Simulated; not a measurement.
# Simulated STM of Cu(100)-c(2x2)-Au surface alloy, part 2 of 3

Aim: Tersoff-Hamann images and vacuum spectra of Cu(100)-c(2x2)-Au surface alloy.

Plane-wave DFT, LDA, built-in PAW (the session's first sound run).

So far, work function, upper face (eV): step 2 (relaxing the slab) 5.26.

## 3. Images and spectra

This step: plane-wave DFT, LDA, built-in PAW; Tersoff-Hamann images.

In the Tersoff-Hamann model the current follows the density of the states between the Fermi level and the bias, at the tip's place. That density is a faint tail, so the mesh is dense, empty bands are added and converged tightly, and narrow windows give the spectrum.

File input.yaml:

```yaml
crystal:
  lattice:
    - [3.61, 0.0, 0.0]
    - [0.0, 3.61, 0.0]
    - [0.0, 0.0, 22.779]
  atoms:
    - { symbol: Cu, position: [0.0, 0.5, 0.373150709] }
    - { symbol: Cu, position: [0.5, 0.0, 0.373150709] }
    - { symbol: Cu, position: [0.0, 0.0, 0.4523903595] }
    - { symbol: Cu, position: [0.5, 0.5, 0.4523903595] }
    - { symbol: Cu, position: [0.0, 0.5, 0.5270353485] }
    - { symbol: Cu, position: [0.5, 0.0, 0.5270353485] }
    - { symbol: Cu, position: [0.0, 0.0, 0.6035850526] }
    - { symbol: Au, position: [0.5, 0.5, 0.6098358451] }
kpoints:
  mp_grid: { grid: [16, 16, 1] }
hamiltonian:
  xc: lda
scf:
  occupations: { method: fermi_dirac, width: 0.05 }
  convergence: { dr2_threshold: 1.0e-09 }
  n_extra_bands: 18
efield:
  axis: 3
  dipole_correction: true
  ramp_position: 0.97
  ramp_width: 0.06
output:
  band_densities:
    - { e_range: [-0.2, 0] }
    - { e_range: [-0.7, 0] }
    - { e_range: [-1.5, 0] }
    - { e_range: [0, 0.2] }
    - { e_range: [0, 0.7] }
    - { e_range: [0, 1.5] }
    - { e_range: [-2.0, -1.8] }
    - { e_range: [-1.8, -1.6] }
    - { e_range: [-1.6, -1.4] }
    - { e_range: [-1.4, -1.2] }
    - { e_range: [-1.2, -1.0] }
    - { e_range: [-1.0, -0.8] }
    - { e_range: [-0.8, -0.6] }
    - { e_range: [-0.6, -0.4] }
    - { e_range: [-0.4, -0.2] }
    - { e_range: [0.2, 0.4] }
    - { e_range: [0.4, 0.6] }
    - { e_range: [0.6, 0.8] }
    - { e_range: [0.8, 1.0] }
    - { e_range: [1.0, 1.2] }
    - { e_range: [1.2, 1.4] }
    - { e_range: [1.4, 1.6] }
    - { e_range: [1.6, 1.8] }
    - { e_range: [1.8, 2.0] }
  band_residual_tolerance: 0.0001
  dos: { projected: true, e_range: [-5, 4] }
  write_potential: true
  write_density: true
  volumetric_format: npy
```

Command:

```console
$ dft run input.yaml --threads 4 --pin off --max-ram 6144MiB --backend cpu --events-out ev --progress --plain --runs-dir out
```

Numbers of over 12 decimals in the logs are rounded to 6 here.

Log:

```text
[...]
Crystal: 8 atoms, lattice volume = 296.858 Å³
Basis set: ecut = 420 eV, 5781 PW (Γ)
Bands: 94, of which v1, the nominal top of the filled ones, is band 76 counted from 1 (75 counted from 0)
Symmetry: 8 space group operations
[...]
k-points: 45 of 256
[...]
SCF iter   1: F=—  HF=-58752.161123 eV  |F-HF|=—  |Δ(HF+E_count)|=         —  Δρ=1.21e-2  dr2=3.07e-1  ethr=1.77e-3  p=-0.014 e·Å  D=-8.27e-3 V/Å  ΔV_dip=0.19 eV  dr2_dipole=1.60e-2  V_vac-E_F(+/−)=5.03/4.84 eV  ⟨swp⟩=7.5  Hψ=18262  notcnv=0  defer=226
[...]
SCF iter  13: F=-58752.116257 eV  HF=-58752.116257 eV  |F-HF|=9.09e-10  |Δ(HF+E_count)|=   2.53e-9  Δρ=4.03e-7  dr2=4.03e-10  ethr=1.00e-12  p=-0.024 e·Å  D=-1.45e-2 V/Å  ΔV_dip=0.33 eV  dr2_dipole=5.30e-11  V_vac-E_F(+/−)=5.29/4.96 eV  ⟨swp⟩=17.4  Hψ=19159  notcnv=0
SCF 1 converged in 13 iterations: F = -58752.116257 eV  dr2 = 4.03e-10
[...]
SCF converged after 13 iterations
Free energy (F): -58752.116257 eV
[...]
Internal energy: -58752.095208 eV  (E = F + TS)
E sigma→0 (E₀):  -58752.105732 eV
Entropy (-TS):   -0.021049 eV (-2.631 meV/atom)
Fermi energy:    2.335877 eV
Dipole field:    D = -0.014446 V/Å  (p = -0.023699 e·Å, saw-weighted, corrected)
Work function:   Φ+ = 5.2865 eV   Φ− = 4.9575 eV
[...]
--- Band table (eV; the first three rows and the last of 45) ---
  k-point 0: bands = [... 72 lower, 0.9006, 1.2769, 1.4932, 1.8238, 3.5794, 4.7299, 4.7299, 7.1412, ... 14 higher]
  k-point 1: bands = [... 72 lower, 0.8943, 1.2411, 1.4250, 1.9286, 3.6891, 4.4078, 4.8468, 6.7329, ... 14 higher]
  k-point 2: bands = [... 72 lower, 0.8759, 1.1410, 1.2574, 2.1997, 3.6535, 3.9970, 5.1700, 5.7880, ... 14 higher]
  k-point 44: bands = [... 72 lower, 1.9918, 1.9918, 2.0712, 2.2451, 2.2596, 2.2596, 2.3047, 2.3049, ... 14 higher]
--- Band densities, each state counted as filled ---
  window                                       electrons  max residual (eV)  cut levels
  e_range: [-0.2, 0]                            0.664062             4.3e-6           0
  e_range: [-0.7, 0]                            1.914062             4.3e-6           0
  e_range: [-1.5, 0]                            6.968750             4.3e-6           0
  e_range: [0, 0.2]                             0.437500             2.0e-5           0
  e_range: [0, 0.7]                             1.750000             4.6e-5           0
  e_range: [0, 1.5]                             3.601562             4.6e-5           0
  e_range: [-2, -1.8]                           6.132812             2.9e-6           0
  e_range: [-1.8, -1.6]                         7.585938             2.9e-6           0
  e_range: [-1.6, -1.4]                         5.835938             2.8e-6           0
  e_range: [-1.4, -1.2]                         0.984375             3.0e-6           0
  e_range: [-1.2, -1]                           0.648438             3.0e-6           0
  e_range: [-1, -0.8]                           0.695312             2.2e-6           0
  e_range: [-0.8, -0.6]                         0.625000             2.3e-6           0
  e_range: [-0.6, -0.4]                         0.414062             2.4e-6           0
  e_range: [-0.4, -0.2]                         0.398438             2.8e-6           0
  e_range: [0.2, 0.4]                           0.562500             2.4e-5           0
  e_range: [0.4, 0.6]                           0.687500             4.6e-5           0
  e_range: [0.6, 0.8]                           0.343750             2.5e-5           0
  e_range: [0.8, 1]                             0.437500             2.9e-5           0
  e_range: [1, 1.2]                             0.468750             3.6e-5           0
  e_range: [1.2, 1.4]                           0.382812             3.1e-5           0
  e_range: [1.4, 1.6]                           0.437500             2.3e-5           0
  e_range: [1.6, 1.8]                           0.593750             3.0e-5           0
  e_range: [1.8, 2]                             0.375000             2.1e-5           0
```

It took 50 s on 4 threads of Arm Neoverse V2, shared host; peak memory 1.7 GiB.

This step gave:

* energy at zero smearing: -58752.1057 eV
* work function, upper face: 5.287 eV
* work function, lower face: 4.957 eV
* dipole along the normal: -0.02370 e·Å
* decay constant at -0.2 V: 1.217 Å⁻¹
* decay constant at -0.7 V: 1.235 Å⁻¹
* decay constant at -1.5 V: 1.274 Å⁻¹
* decay constant at +0.2 V: 1.231 Å⁻¹
* decay constant at +0.7 V: 1.192 Å⁻¹
* decay constant at +1.5 V: 1.117 Å⁻¹
* step between the vacuum levels: 0.3291 eV

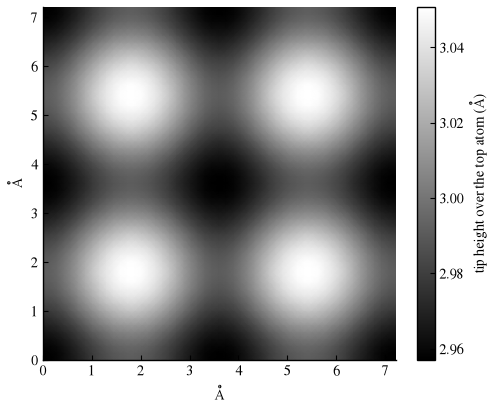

Tip height over the top atom over a1 and a2. Constant current at the density 3.185e-05 e/Å^3, sample bias +0.2 V. The cell is repeated, with its origin at the lower left corner.

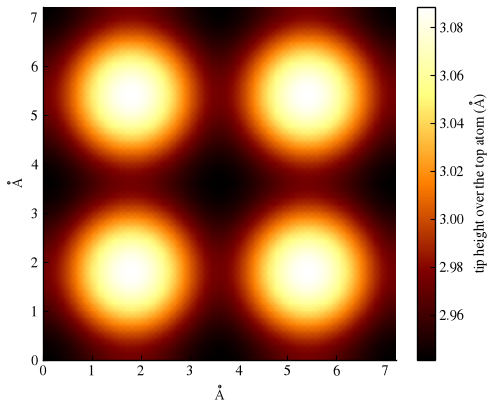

Tip height over the top atom over a1 and a2. Constant current at the density 1.854e-04 e/Å^3, sample bias +0.7 V. The cell is repeated, with its origin at the lower left corner.

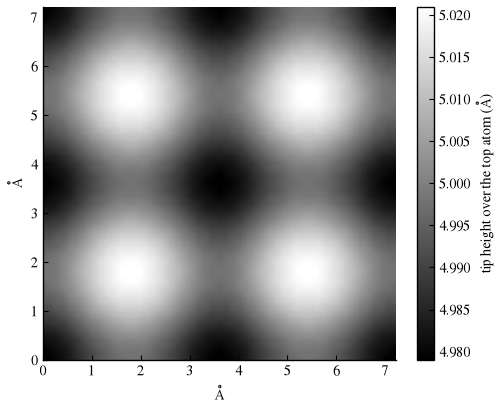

Tip height over the top atom over a1 and a2. Constant current at the density 1.582e-06 e/Å^3, sample bias +0.7 V. The cell is repeated, with its origin at the lower left corner.

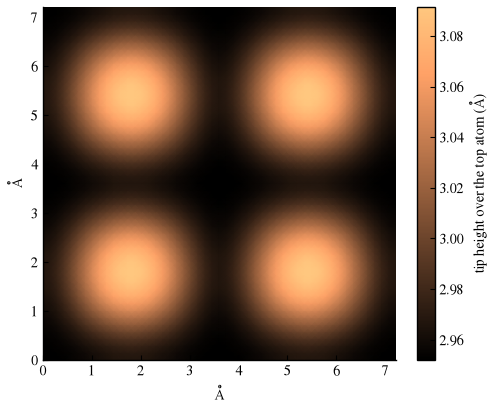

Tip height over the top atom over a1 and a2. Constant current at the density 1.769e-04 e/Å^3, sample bias -0.7 V. The cell is repeated, with its origin at the lower left corner.

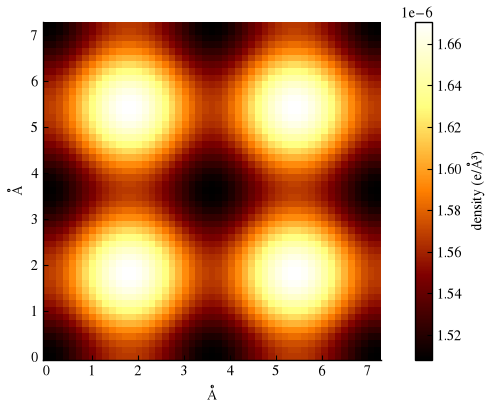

Density over a1 and a2. Constant height 5 Å over the top atom, sample bias -1.5 V. The cell is repeated, with its origin at the lower left corner.

Table of local density of states 4 A over the top atom by energy, zero at the Fermi level; values in e/(Å³ eV):

```csv
energy (eV),mean over the cell,over Au (atom 8),over Cu (atom 7)
-1.90,8.6e-6,1.1e-5,7.5e-6
-1.70,8.1e-6,1.0e-5,7.5e-6
-1.50,1.0e-5,1.2e-5,9.4e-6
-1.30,7.6e-6,9.0e-6,6.7e-6
-1.10,2.5e-6,2.6e-6,2.5e-6
-0.90,9.4e-6,1.1e-5,8.4e-6
-0.70,7.4e-6,9.3e-6,6.3e-6
-0.50,1.8e-5,2.1e-5,1.7e-5
-0.30,1.2e-5,1.2e-5,1.1e-5
-0.10,4.0e-5,4.5e-5,3.7e-5
0.10,1.4e-5,1.4e-5,1.3e-5
0.30,3.7e-5,4.3e-5,3.2e-5
0.50,2.7e-5,2.8e-5,2.6e-5
0.70,4.2e-5,4.7e-5,3.8e-5
0.90,2.4e-5,2.8e-5,2.1e-5
1.10,3.7e-5,4.5e-5,3.1e-5
1.30,8.0e-5,8.8e-5,7.4e-5
1.50,6.5e-5,7.0e-5,6.2e-5
1.70,1.5e-4,1.7e-4,1.2e-4
1.90,4.0e-5,3.9e-5,4.3e-5
```

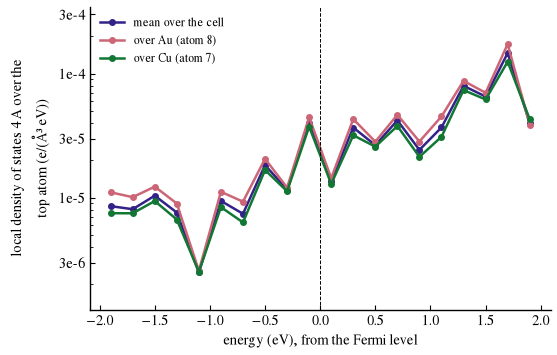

Local density of states 4 A over the top atom against energy.

States from 0 to 1.5 eV. The planar mean of the window's density by height over the top atom:

```csv
height over the top atom (Å),planar mean of the window's density (e/Å³)
1.50,0.0111
1.75,0.00714
2.00,0.00444
2.25,0.00270
2.50,0.00161
2.75,9.5e-4
3.00,5.5e-4
3.25,3.2e-4
3.50,1.8e-4
3.75,1.1e-4
4.00,6.1e-5
4.25,3.5e-5
4.50,2.0e-5
4.75,1.1e-5
5.00,6.4e-6
5.25,3.7e-6
5.50,2.1e-6
5.75,1.2e-6
6.00,6.8e-7
6.25,3.9e-7
6.50,2.3e-7
6.75,1.3e-7
7.00,7.6e-8
```

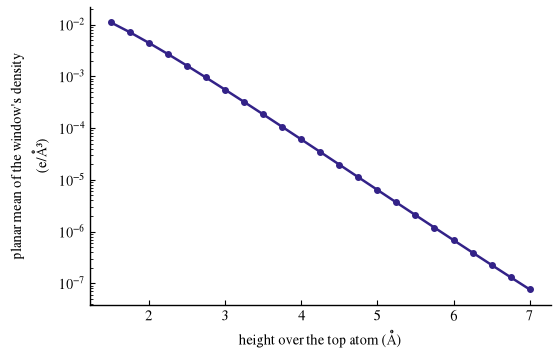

Planar mean of the window's density against height over the top atom.

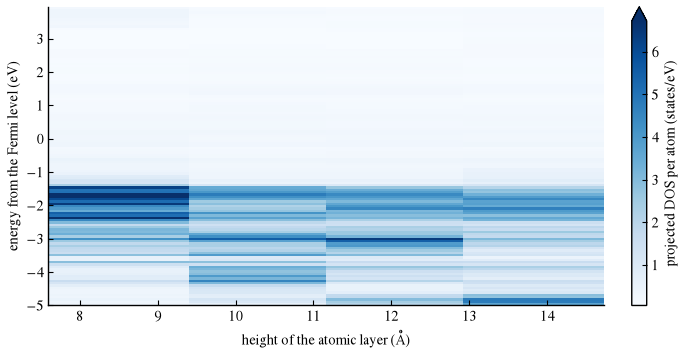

Projected DOS per atom over height of the atomic layer and energy from the Fermi level. Layers: Cu2 Cu2 Cu2 CuAu from below.

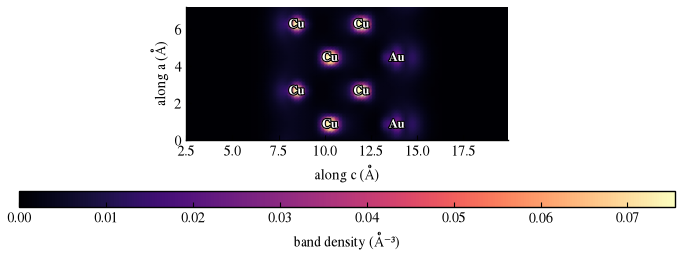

Band density in the ca plane at fractional y = 0.500, with atoms of Cu and Au within 0.2 Å of it. The map starts off the cell's origin, so that atoms lie inside it. The far vacuum is left out of the map.

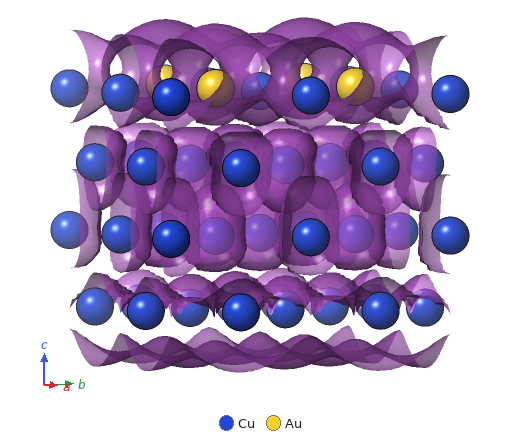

Surface of band density = 0.004 Å⁻³, which holds about 70 % of the integral of its size. 2×2×1 cells are drawn.

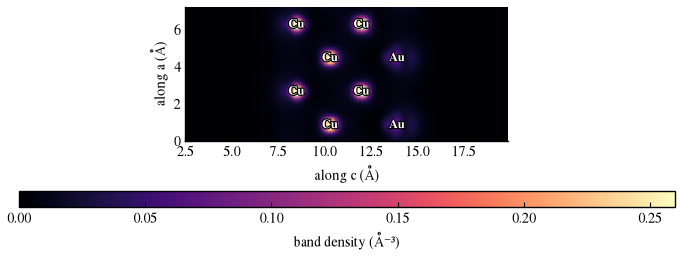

Band density in the ca plane at fractional y = 0.500, with atoms of Cu and Au within 0.2 Å of it. The map starts off the cell's origin, so that atoms lie inside it. The far vacuum is left out of the map.

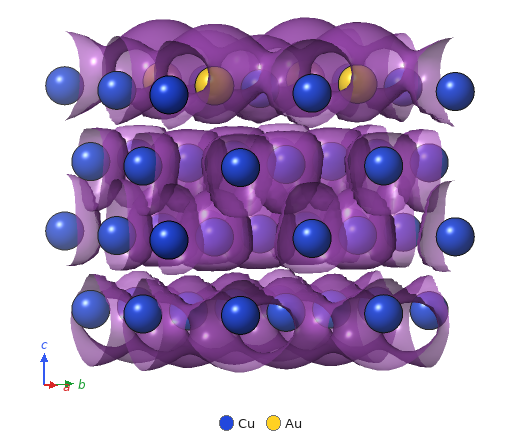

Surface of band density = 0.011 Å⁻³, which holds about 70 % of the integral of its size. 2×2×1 cells are drawn.

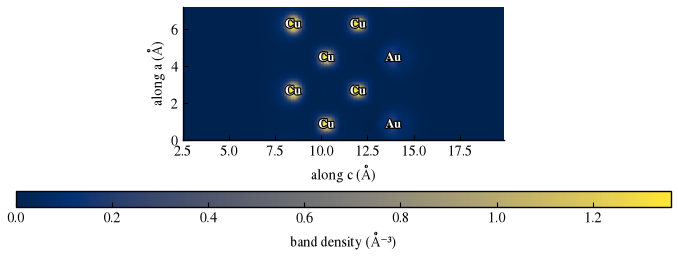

Band density in the ca plane at fractional y = 0.500, with atoms of Cu and Au within 0.2 Å of it. The map starts off the cell's origin, so that atoms lie inside it. The far vacuum is left out of the map.

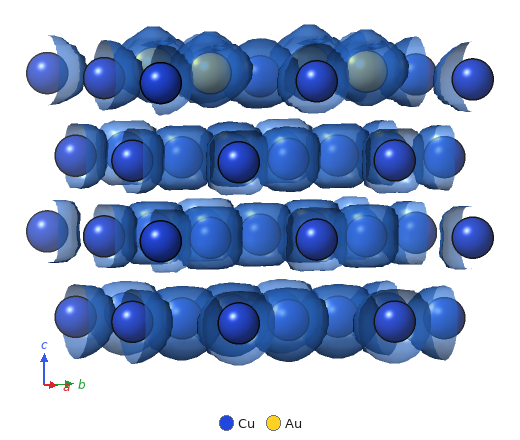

Surface of band density = 0.064 Å⁻³, which holds about 70 % of the integral of its size. 2×2×1 cells are drawn.

By hand: a state at energy E under a flat barrier decays with κ = 0.512 √(barrier in eV) Å⁻¹. For the window at +0.2 V the mean barrier is 5.29 − (+0.10) = 5.19 eV, so κ = 1.17 Å⁻¹ for states at the zone centre; the fit gives 1.23 Å⁻¹. It is larger, as for states with momentum along the surface, which decay faster.

Over the biases and setpoints the corrugation runs from 0.017 to 0.16 Å.

## 4. Another functional: hamiltonian.xc = "pbe"

This step: plane-wave DFT, PBE, built-in PAW; Tersoff-Hamann images, but for the change named below.

The geometry is kept and the functional is PBE; other changes against the main runs: but for the change named below files.

input.yaml, the sections that differ from step 3:

```yaml
hamiltonian:
  xc: pbe
output:
  band_densities: [{ e_range: [-0.7, 0] }, { e_range: [0, 0.7] }]
  write_potential: true
  write_density: true
  volumetric_format: npy
# crystal, kpoints, scf, efield: as in step 3
```

Log:

```text
[...]
Crystal: 8 atoms, lattice volume = 296.858 Å³
Basis set: ecut = 420 eV, 5781 PW (Γ)
Bands: 94, of which v1, the nominal top of the filled ones, is band 76 counted from 1 (75 counted from 0)
Symmetry: 8 space group operations
[...]
k-points: 45 of 256
[...]
SCF iter   1: F=—  HF=-59523.387370 eV  |F-HF|=—  |Δ(HF+E_count)|=         —  Δρ=2.21e-3  dr2=9.48e-2  ethr=1.77e-3  p=-0.014 e·Å  D=-8.27e-3 V/Å  ΔV_dip=0.19 eV  dr2_dipole=1.16e-2  V_vac-E_F(+/−)=4.67/4.48 eV  ⟨swp⟩=7.3  Hψ=17976  notcnv=0  defer=208
[...]
SCF iter  13: F=-59523.397511 eV  HF=-59523.397511 eV  |F-HF|=3.71e-9  |Δ(HF+E_count)|=   2.34e-9  Δρ=3.38e-7  dr2=2.44e-10  ethr=1.00e-12  p=-0.021 e·Å  D=-1.27e-2 V/Å  ΔV_dip=0.29 eV  dr2_dipole=5.96e-13  V_vac-E_F(+/−)=4.89/4.60 eV  ⟨swp⟩=14.4  Hψ=17732  notcnv=0
SCF 1 converged in 13 iterations: F = -59523.397511 eV  dr2 = 2.44e-10
[...]
SCF converged after 13 iterations
Free energy (F): -59523.397511 eV
[...]
Internal energy: -59523.376235 eV  (E = F + TS)
E sigma→0 (E₀):  -59523.386873 eV
Entropy (-TS):   -0.021276 eV (-2.660 meV/atom)
Fermi energy:    2.735739 eV
Dipole field:    D = -0.012710 V/Å  (p = -0.020851 e·Å, saw-weighted, corrected)
Work function:   Φ+ = 4.8891 eV   Φ− = 4.5996 eV
[...]
--- Band table (eV; the first three rows and the last of 45) ---
  k-point 0: bands = [... 72 lower, 1.3122, 1.6998, 1.8925, 2.2189, 3.9600, 5.1325, 5.1325, 7.1815, ... 14 higher]
  k-point 1: bands = [... 72 lower, 1.3069, 1.6641, 1.8256, 2.3235, 4.0692, 4.8111, 5.2493, 7.1456, ... 14 higher]
  k-point 2: bands = [... 72 lower, 1.2880, 1.5631, 1.6623, 2.5940, 4.0577, 4.3759, 5.5721, 6.2026, ... 14 higher]
  k-point 44: bands = [... 72 lower, 2.3891, 2.3891, 2.4543, 2.6399, 2.6588, 2.6588, 2.6895, 2.6926, ... 14 higher]
--- Band densities, each state counted as filled ---
  window                                       electrons  max residual (eV)  cut levels
  e_range: [-0.7, 0]                            1.914062             2.4e-6           0
  e_range: [0, 0.7]                             1.750000             3.5e-4           0
```

The job ended after 46 s (4 threads; peak memory 1.7 GiB; 3 min of CPU time).

This step gave:

| Quantity | Value |
| --- | --- |
| energy at zero smearing | -59523.3869 eV |
| work function, upper face | 4.889 eV |
| work function, lower face | 4.600 eV |
| dipole along the normal | -0.02085 e·Å |
| decay constant at -0.7 V | 1.178 Å⁻¹ |
| decay constant at +0.7 V | 1.134 Å⁻¹ |
| step between the vacuum levels | 0.2895 eV |

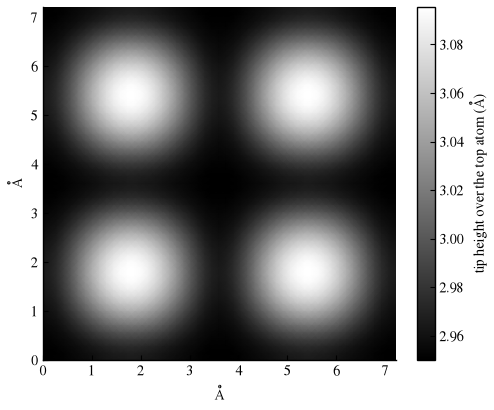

Tip height over the top atom over a1 and a2. Constant current at the density 1.939e-04 e/Å^3, sample bias -0.7 V. The cell is repeated, with its origin at the lower left corner.

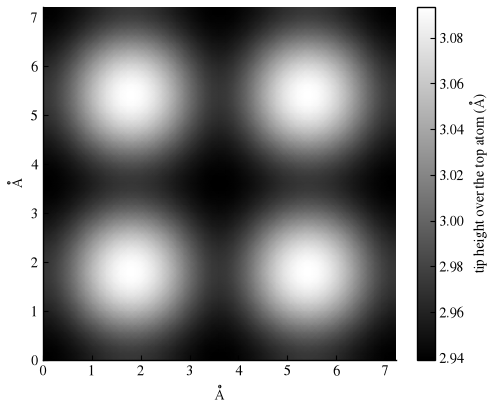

Tip height over the top atom over a1 and a2. Constant current at the density 2.045e-04 e/Å^3, sample bias +0.7 V. The cell is repeated, with its origin at the lower left corner.

The work function comes to 4.89 eV, -0.40 eV from the first level.

(Part 2 of 3 ends here.)

[Logs are printed without paths, hosts, clocks, repeated set-up lines and the standing remarks that a program may print on its own settings, such as how far it seeks lower states.]

[Hosts, paths, dates, database ids (printed as entryN), source tags and the programs' standing remarks are cut or masked in the printed files.]
